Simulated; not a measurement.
# A small benchmark: atomisation enthalpy at 298 K

10 molecules with nitrogen; the atomisation enthalpy at 298 K in kJ/mol, computed less measured. Shapes, held fixed at every level: PBE0-D4/def2-TZVP. Flexible molecules stand in one conformer, not always the lowest. Thermal terms are harmonic and unscaled (PBE0-D4/def2-TZVP); the spin-orbit lowering of the free atoms is taken from their spectra. Programs: an electronic-structure code. Measured values: Active Thermochemical Tables, CRC Handbook of Chemistry and Physics.

Levels: A = r2SCAN0-D4/def2-TZVPP; B = wB97X-V/def2-TZVPP; C = CCSD/def2-TZVPP.

| molecule | from tabulated heats | A | B | C |
| --- | --- | --- | --- | --- |
| HCN (hydrogen cyanide) | 1278 | -70 | -8 | -85 |
| N2O (nitrous oxide) | 1112 | -93 | +17 | -144 |
| CH4N2O (urea) | 3029 | -94 | +11 | -190 |
| C2H7N (dimethylamine) | 3448 | -49 | +8 | -132 |
| C4H5N (pyrrole) | 4322 | -55 | +7 | -223 |
| C4H9NO (butyramide) | 5833 | -86 | +8 | -258 |
| C4H9NO (isobutyramide) | 5834 | -83 | +12 | -254 |
| C4H9NO (dimethylacetamide) | 5779 | -81 | +15 | -255 |
| C4H11N (diethylamine) | 5810 | -66 | +6 | -219 |
| C6H9N (SMILES Cc1ccc(C)[nH]1) | 6696 | -64 | +11 | -306 |

Question: Which level does best on this set, which worst, and which err to one side?

Answer: 
| level | kind | mean error | mean absolute error | worst case |
| --- | --- | --- | --- | --- |
| r2SCAN0-D4/def2-TZVPP | global hybrid | -74.1 | 74.1 | CH4N2O |
| wB97X-V/def2-TZVPP | range-separated hybrid | +8.7 | 10.3 | N2O |
| CCSD/def2-TZVPP | coupled cluster or CI | -206.6 | 206.6 | C6H9N |

On this set wB97X-V/def2-TZVPP has the smallest mean absolute error and CCSD/def2-TZVPP the largest. r2SCAN0-D4/def2-TZVPP is too low in 10 of 10; wB97X-V/def2-TZVPP is too high in 9 of 10; CCSD/def2-TZVPP is too low in 10 of 10. Heats of the atoms come from ATcT where it has them. The tabulated value of CH4N2O is in doubt (older tables, estimates, or at odds with other calculations) and kept here. Over the 9 molecules whose values aren't doubted the mean absolute errors are A 71.9; B 10.2; C 208.4. For CCSD/def2-TZVPP the error tends to grow with the atomisation enthalpy. Correlated wave functions converge slowly with the basis. CCSD also lacks the triples, which bind further. The set is small.

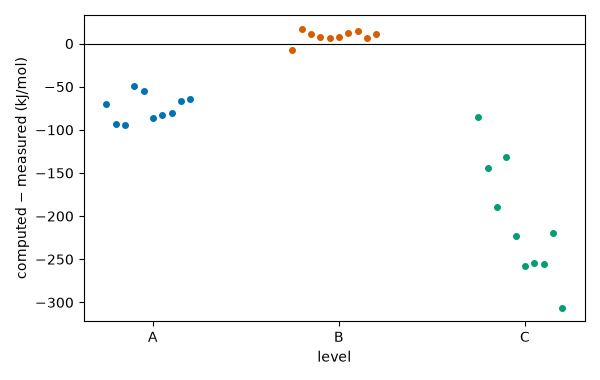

Errors of each level, one point a molecule.

Cost: 40 timed runs behind this (inputs of 3 to 16 atoms) took 0.55 s to 18 min of wall time each (median 6.5 s), on 2 to 4 threads of various AMD EPYC and Arm Neoverse processors (where recorded), plus one NVIDIA H100 GPU for 16 of the runs. Among them: r2SCAN0-D4/def2-TZVPP single point (10 runs), 0.55 to 7 s each on 2 to 4 threads, plus one NVIDIA H100 GPU for 4 of the runs; wB97X-V/def2-TZVPP single point (10 runs), 0.85 to 9.5 s each on 2 to 4 threads, plus one NVIDIA H100 GPU for 4 of the runs; PBE0-D4/def2-TZVP vibrational analysis (10 runs), 3.6 s to 5.4 min each on 2 to 4 threads, plus one NVIDIA H100 GPU for 4 of the runs. The times give a sense of scale, and aren't a controlled comparison. Some hosts and some GPUs were shared, and the program was a development build.
